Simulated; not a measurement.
# Scatterers in a linear La chain, part 2 of 4

Aim: how strongly do single defects scatter electrons in this chain?

DFT RPBE, plane waves, PAW; relaxation of a chain's period (the session's first sound run).

So far. Step 2 (The relaxed wire): The cell's length comes to 3.007 Å with no moment. That is -22 % against the start, more than a small adjustment.

**3. The wire at its relaxed period**

This step: DFT RPBE, plane waves, PAW; channels and complex bands of a perfect chain.

At the relaxed period the Bloch states of the perfect chain are found at each energy: those that move forward count the open channels, and those that decay describe how a disturbance dies away inside the wire itself. An energy step of 0.035 eV is under the 0.039 eV that the program asks for its thermal average at 300 K.

Input file input.yaml:

```yaml
crystal:
  lattice:
    - [7.5, 0.0, 0.0]
    - [0.0, 7.5, 0.0]
    - [0.0, 0.0, 3.0068609024]
  atoms:
    - { symbol: La, position: [0.5, 0.5, 0.0] }
kpoints:
  mp_grid: { grid: [1, 1, 27] }
scf:
  occupations: { method: fermi_dirac, width: 0.05 }
hamiltonian:
  xc: rpbe
output:
  transmission:
    e_range: [-2, 2]
    de: 0.035
    kmesh: [1, 1]
    reduced_basis: true
    leads: [[0, 0]]
```

Run with:

```sh
> dft run input.yaml --threads 4 --pin off --max-ram 8192MiB --backend cpu --events-out ev --progress --plain --runs-dir out
```

Numbers of over 12 decimals in the logs are rounded to 6 here.

Output:

```text
[...]
Crystal: 1 atoms, lattice volume = 169.136 Å³
Basis set: ecut = 420 eV, 3315 PW (Γ)
Bands: 10, of which v1, the nominal top of the filled ones, is band 6 counted from 1 (5 counted from 0)
Symmetry: 16 space group operations
[...]
k-points: 14 of 27
[...]
SCF iter   1: F=—  HF=-6257.840524 eV  |F-HF|=—  |Δ(HF+E_count)|=         —  Δρ=5.09e-3  dr2=6.96e-2  ethr=1.77e-3  ⟨swp⟩=4.1  Hψ=740  notcnv=0
[...]
SCF iter   8: F=-6257.852313 eV  HF=-6257.852313 eV  |F-HF|=1.35e-7  |Δ(HF+E_count)|=   7.94e-6  Δρ=3.58e-6  dr2=6.29e-8  ethr=9.09e-10  ⟨swp⟩=5.4  Hψ=598  notcnv=0
SCF 1 converged in 8 iterations: F = -6257.852313 eV  dr2 = 6.29e-8
[...]
transmission: 4 of 24 steps passed
transmission: 8 of 24 steps passed
[...]
transmission: 24 of 24 steps passed
SCF converged after 8 iterations
Free energy (F): -6257.852313 eV
[...]
Internal energy: -6257.830260 eV  (E = F + TS)
E sigma→0 (E₀):  -6257.841286 eV
Entropy (-TS):   -0.022053 eV (-22.053 meV/atom)
Fermi energy:    0.232666 eV
[...]
--- Band table (eV; the first three rows and the last of 14) ---
[...]
--- Transmission ---
  basis      : 497 plane waves across, 4 finite elements along
  points     : 1, standing for a mesh of 1 x 1
  filling    : by the input's occupations and mesh, since the crystals that have channels conduct as metals do. If one of these is a semiconductor, that mesh has misplaced its level
  energies   : 115 from -2.000000 to 1.990000 eV about the Fermi level, 0.035000 eV apart; the leads are filled to 0.000000 eV, and channels, transmission and decay are at -0.005000 eV
  crystal 0  : La1, at the sites [0, 0], period 3.0069 Å: whole cells are its period
    offset         : up to 0.0000 Å between an atom of the period and one for which it stands
    filled         : 1.7 meV under the level at which it is neutral
    channels       : 4.000000e0 a spin
    conductance    : 5.5098e14 S/m² at 300 K; may be off by some 0.0 % by where its bands' edges are placed, 0.0 % from the distance to neutral
```

It took 14 s on 4 threads of Arm Neoverse V2, shared host; peak memory 0.51 GiB.

Numbers from this step:

```yaml
energy_at_zero_smearing: -6257.8413 eV
channels_at_the_energy_nearest_the_fermi_level_one_spin: 4
conductance_of_the_lead_as_this_run_defines_it: 4.000 G₀
band_gap: 0 eV
```

Open channels of the lead, one spin against energy, zero at the Fermi level:

```tsv
energy (eV)	open channels of the lead, one spin
-1.195	0
-0.985	1
-0.810	3
-0.600	3
-0.390	4
-0.215	4
-0.005	4
0.205	4
0.415	5
0.590	5
0.800	6
1.010	4
1.185	1
1.395	1
1.605	1
1.815	3
```

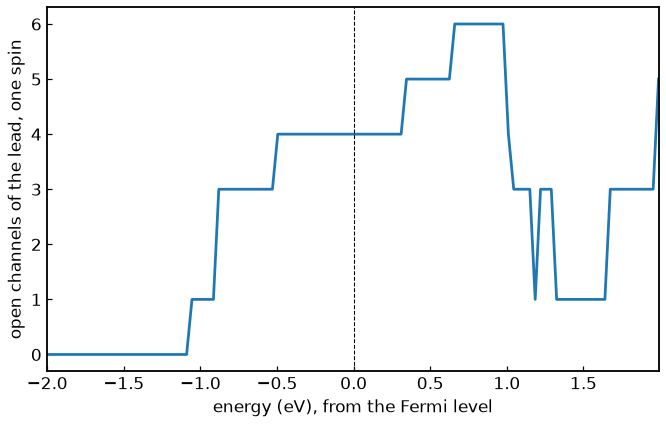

Open channels of the lead, one spin against energy.

The slowest values at each energy, most degenerate partners merged, listed up to 1.5 1/Å. The Im kz of the slowest decaying states by energy, zero at the Fermi level:

```tsv
energy (eV)	decay 1 (Å⁻¹)	decay 2 (Å⁻¹)	decay 3 (Å⁻¹)	decay 4 (Å⁻¹)
-2.0000	0.244	0.418	0.614	0.877
-1.7550	0.215	0.373	0.556	0.834
-1.5100	0.177	0.319	0.490	0.788
-1.2650	0.123	0.251	0.415	0.739
-0.9850	0.128	0.312	0.677	0.785
-0.7400	0.199	0.617	0.731	0.949
-0.4950	0.548	0.672	0.911	1.10
-0.2500	0.467	0.604	0.870	1.07
-0.0050	0.363	0.525	0.826	1.04
0.2400	0.200	0.425	0.777	1.01
0.4850	0.275	0.720	0.982	1.03
0.7650	0.636	0.918	0.937	0.949
1.0100	0.0746	0.506	0.724	0.732
1.2550	0.416	0.435	0.452	0.487
1.5000	0.405	0.419	0.457	0.497
1.7450	0.396	0.465	0.498	0.688
```

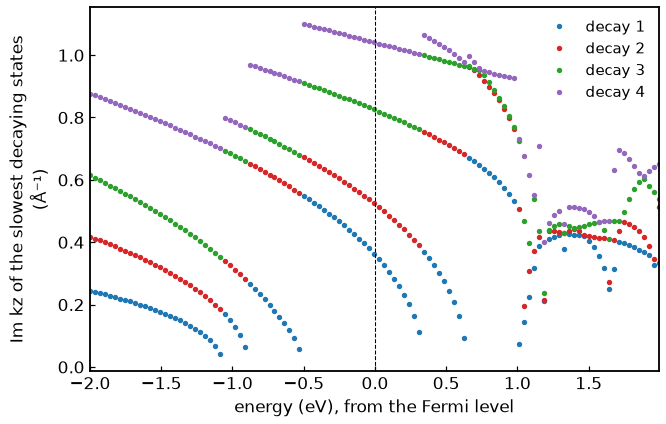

Im kz of the slowest decaying states against energy.

By hand: the program gives 5.5098 × 10^14 S/m² over the cell's cross-section of 56.25 Å² = 5.625 × 10^-19 m², so one cell conducts 3.099 × 10^-4 S. Divided by G0 = 2e²/h = 7.748 × 10^-5 S this is 4.00 G0, a resistance of 3.23 kΩ.

At the computed energy nearest the Fermi level there are 4 channels a spin, and the thermal average gives 4.00 G₀.

**4. Relaxation of the scattering region, 13 atoms, defect N placed at the side, top site**

This step: DFT RPBE, plane waves, PAW; relaxation of a junction in a chain, ends held.

System of this step: linear La chain, N placed at the side, top site. The cell holds 13 atoms: 12 La and 1 N. Its edges and angles: a = 7.500 Å, b = 7.500 Å, c = 36.082 Å, α = 90.0°, β = 90.0°, γ = 90.0°. Regions: held atoms, 8 atoms (8 La); free atoms, 5 atoms (4 La and 1 N). Vacuum lies along a and b. The structure's axis is c.

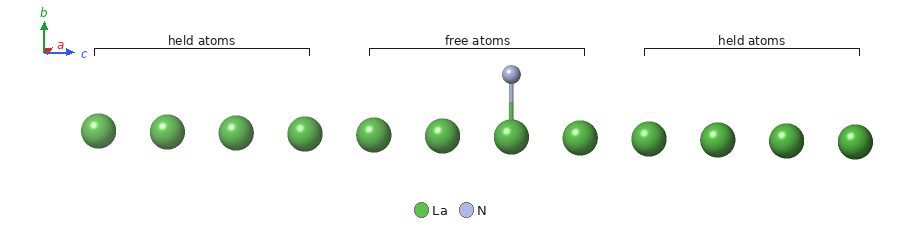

The cell of this step (lanthanum green, nitrogen light blue).

5 atoms at the defect are free to relax, while 8 stay where the perfect chain has them, so that the ends still repeat as a lead.

Input file input.yaml:

```yaml
crystal:
  lattice:
    - [7.5, 0.0, 0.0]
    - [0.0, 7.5, 0.0]
    - [0.0, 0.0, 36.0823308294]
  atoms:
    - { symbol: La, position: [0.5, 0.5, 0.0] }
    - { symbol: La, position: [0.5, 0.5, 0.083333333] }
    - { symbol: La, position: [0.5, 0.5, 0.166666667] }
    - { symbol: La, position: [0.5, 0.5, 0.25] }
    - { symbol: La, position: [0.5, 0.5, 0.333333333] }
    - { symbol: La, position: [0.5, 0.5, 0.416666667] }
    - { symbol: La, position: [0.5, 0.5, 0.5] }
    - { symbol: La, position: [0.5, 0.5, 0.583333333] }
    - { symbol: La, position: [0.5, 0.5, 0.666666667] }
    - { symbol: La, position: [0.5, 0.5, 0.75] }
    - { symbol: La, position: [0.5, 0.5, 0.833333333] }
    - { symbol: La, position: [0.5, 0.5, 0.916666667] }
    - { symbol: "N", position: [0.5, 0.859546667, 0.5], spin: 0.3 }
magnetization:
  spin_polarized: true
kpoints:
  mp_grid: { grid: [1, 1, 2] }
scf:
  occupations: { method: fermi_dirac, width: 0.05 }
hamiltonian:
  xc: rpbe
relax:
  constraints: [{ sites: [0, 1, 2, 3, 8, 9, 10, 11] }]
  f_tol: 0.03
  max_steps: 40
```

Output:

```text
Warning: crystal.symmetry: narrowed to the stabiliser of the relax constraints — unitary ops 4 → 2; lowered at sites 4, 8 (the operations that carried what is held of a site onto what its image site leaves free; the constrained walk keeps no symmetry that its constraints do not admit)
Engine: dft, aarch64-unknown-linux-gnu
Pseudopotentials: kind: paw
Pseudopotential: La, paw, valence charge 11, recommended cutoff 420 eV (normal), La.paw
Pseudopotential: N, paw, valence charge 5, recommended cutoff 420 eV (normal), N.paw
Functional definition: RPBE
  parameter kappa = 0.804
  parameter beta = 0.066725
  exchange = rpbe_x(kappa = kappa, mu = beta*pi^2/3)
  correlation = pbe_c(beta = beta)
Crystal: 13 atoms, lattice volume = 2029.631 Å³
Basis set: ecut = 420 eV, 39745 PW (Γ), exchange–correlation on 108×108×486 points (8 copies of the dense FFT grid, shifted against one another)
Bands: 83, of which v1, the nominal top of the filled ones, is band 69 counted from 1 (68 counted from 0)
Symmetry: 2 space group operations
k-points: 2
Non-local potential: La, projectors of the file, l = 0: 3, l = 1: 2, l = 2: 2, l = 3: 3
Non-local potential: N, projectors of the file, l = 0: 2, l = 1: 2, l = 2: 1
PAW form: soft (Blöchl's): semilocal exchange-correlation on the pseudo side does not see the compensation charge
PAW frozen core: La, regenerated for the run's functional, and the local potential with it (the file was generated under x = pbe(κ = 0.804, μ = 0.219515), c = pbe(β = 0.066725))
PAW frozen core: N, regenerated for the run's functional, and the local potential with it (the file was generated under x = pbe(κ = 0.804, μ = 0.219515), c = pbe(β = 0.066725))
PAW one-centre angular grid: La, 590 points (default); XC on 64 Gauss nodes
PAW one-centre angular grid: N, 110 points (default); XC on 64 Gauss nodes
Initial density: superposition of atomic densities (neutral atoms: chi_scale 0, normalization atom)
Starting moments: Σ|m| = 0.3 μB on 1 of 13 sites
Initial wavefunctions: pseudopotential atomic-orbital guess
Functional: x = rpbe, c = pbe(β = 0.066725)
SCF iter   1: F=—  HF=-75490.555901 eV  |F-HF|=—  |Δ(HF+E_count)|=         —  Δρ=1.79e-2 (↑1.79e-2 ↓1.72e-2)  dr2=8.20e1  dr2_m=3.76e-1  M=0.736 μB ∫|m|=0.845 μB  β_m=0.30  ethr=3.10e-3  ⟨swp⟩=4.0  Hψ=1546  notcnv=0
Mixer restart at iter 1: flushing history
preconditioner: auto → LDOS  [metal: Δε(μ)=0.060 eV  Ē_g=1.080 eV  σ=0.050 eV  W_gap=0.29  n_scr=166 (ndim 8)  ℏωp=5.1 eV  f_vac=0.357  D(μ)=40.69/eV (n_scr^D=232)]
spin=Collinear: LDOS preconditioning applied to the charge; magnetization (m = ρ↑ − ρ↓) channel mixes plain (no charge-response kernel on spin).
[...]
spin=Collinear: LDOS preconditioning applied to the charge; magnetization (m = ρ↑ − ρ↓) channel mixes plain (no charge-response kernel on spin).
[...]
Step cancelled. What follows is not a result of the run: it is the report of the last solve that finished, which converged after 40 SCF iterations.
Magnetization: -1.0664 μB (67.9668 up, 69.0332 down)
Absolute magnetization: 8.3695 μB (∫|ρ↑−ρ↓|, with the PAW one-centre terms)
Spin contamination: 2.8375 ħ² per cell (⟨S²⟩ above its minimum at these occupations)
Per-site moments (μB) at R_I (Å): [(0.084668, 1.240330), (-0.097535, 1.240330), (0.065282, 1.240330), (-0.077315, 1.192022), (-0.401815, 1.192022), (-0.011036, 0.832883), (-0.024592, 0.846706), (0.156742, 1.180670), (-0.0050157, 1.180670), (-0.00406814, 1.240330), (0.157367, 1.240330), (-0.170551, 1.240330), (0.00691254, 0.832883)]
Free energy (F): -75483.331468 eV
Harris-Foulkes:  -75483.331468 eV  (|F-HF|=6.56e-9)
Internal energy: -75483.206819 eV  (E = F + TS)
E sigma→0 (E₀):  -75483.269143 eV
Entropy (-TS):   -0.124649 eV (-9.588 meV/atom)
Fermi energy:    0.436617 eV
--- Per-component energies (eV) ---
  E_band       = -2053.025327
  E_kinetic    = 2439.150960
  E_local      = -14110.168976  (includes V_loc(G=0)·N_el)
  E_nonlocal   = 1186.184367
  E_hartree    = 5507.661333
  E_xc         = -1712.415950
  E_vxc        = -1813.290067  (∫ρ·V_xc dr)
  E_paw        = -65239.091662  (= ΣΔE_a)
  E_vpaw       = -770.225116  (= ΣTr[D̂ρ^β])
  E_aug_tail   = 0.000092  (compensation charges beyond the density's cutoff)
  E_ewald      = -3553.834666
  E_core_change = -0.692315  (= ΣΔE_core)
  E_smearing   = -0.124649  (= −TS)
  E_closure    = 0.000000  (closes the sum)
  Σ components = -75483.331468   (vs F -75483.331468, Δ=0.00e0)
--- Forces (eV/Å), atoms counted from 1 ---
  atom   1  La     0.00000000    -0.01835813     0.01381924
  atom   2  La     0.00000000     0.00940117    -0.14102588
  atom   3  La     0.00000000    -0.02189793     0.00733249
  atom   4  La     0.00000000     0.06615653     0.35669103
  atom   5  La     0.00000000    -0.03369192    -0.02174991
  atom   6  La     0.00000000    -0.00262353     0.00210587
  atom   7  La     0.00000000     0.04623992    -0.03942993
  atom   8  La     0.00000000     0.00011136     0.00335139
  atom   9  La     0.00000000     0.05022612    -0.28833547
  atom  10  La     0.00000000    -0.00681870    -0.10156489
  atom  11  La     0.00000000     0.00022487     0.06875811
  atom  12  La     0.00000000     0.01188035     0.04826289
  atom  13  N      0.00000000    -0.10085191     0.09170275
  max |Σ_I F_I| component: 8.23e-5 eV/Å
--- Band table (eV) ---
  k-point 0 ↑: bands = [... 65 lower, 0.1025, 0.1993, 0.3935, 0.5479, 0.5801, 0.6419, 0.6834, 0.7565, ... 10 higher]
  k-point 1 ↑: bands = [... 65 lower, 0.1040, 0.1865, 0.3288, 0.5327, 0.6095, 0.6710, 0.7181, 0.7484, ... 10 higher]
  k-point 0 ↓: bands = [... 65 lower, 0.1200, 0.1475, 0.2551, 0.3415, 0.5123, 0.5560, 0.6736, 0.6864, ... 10 higher]
  k-point 1 ↓: bands = [... 65 lower, 0.0850, 0.1205, 0.1954, 0.3658, 0.5576, 0.5853, 0.6838, 0.6914, ... 10 higher]
End of that report.
Error: SIGTERM received: cancelled by the caller after 23 completed SCF iterations
[key lines of the parts left out:]
The SCF converged. Along the directions that its mixing steps explored, a Ritz value of the dielectric operator 1 − χ₀K read negative at each of the l
```

It took 42 min on 4 threads; peak memory 4.4 GiB.

The run was cut off at its time limit.

The program's message: “Error: SIGTERM received: cancelled by the caller after 23 completed SCF iterations”

(Continued in part 3 of 4.)

[Logs are printed without paths, hosts, clocks, repeated set-up lines and the standing remarks that a program may print on its own settings, such as how far it seeks lower states.]

[Hosts, paths, dates, database ids (printed as entryN), source tags and the programs' standing remarks are cut or masked in the printed files.]
